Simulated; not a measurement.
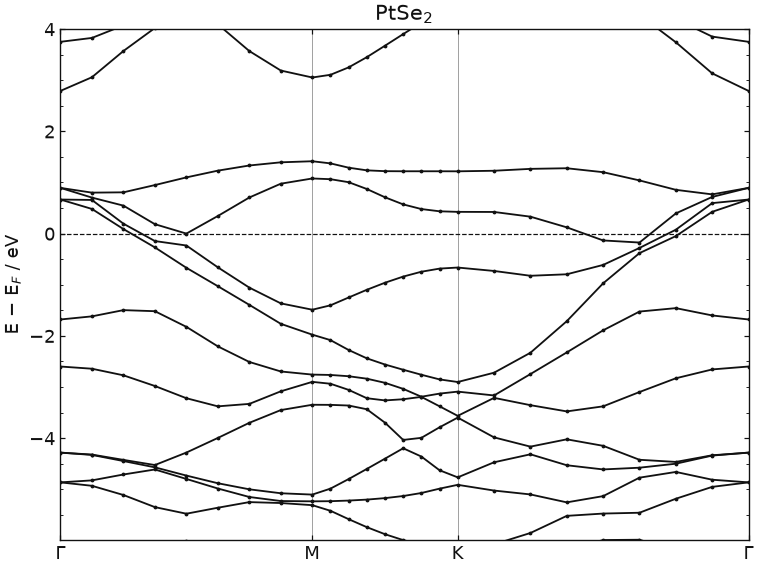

What does this figure show?

Band structure of PtSe2 (slab), 3 atoms in the cell, 1H type, in a field of 0.2 V/Å along the normal. Method: DFT PBE+D3(BJ), scalar-relativistic, plane waves, PAW, no spin polarisation, 12×12×1 k mesh, 420 eV cutoff. Energies are counted from the Fermi level.

A metal: 3 bands cross the Fermi level along this path. The last band that the electron count would fill rises to 0.67 eV above the Fermi level at Γ, leaving holes there, and the next band dips to 0.17 eV below it between K and Γ, holding electrons: an overlap of 0.84 eV. Bands cross the Fermi level on Γ–M and K–Γ, and not on M–K. At K the nearest levels lie 0.66 eV below and 0.42 eV above the Fermi level.

Spin-orbit coupling is left out, which matters for Pt.

Timing: the PBE+D3(BJ) single point behind this (3 atoms in its input) took 19 s of wall time on 2 threads of Intel Xeon Platinum 8259CL (Skylake/Cascade Lake), with a peak memory of 0.64 GiB. The host was shared with other jobs. The program was a development build.
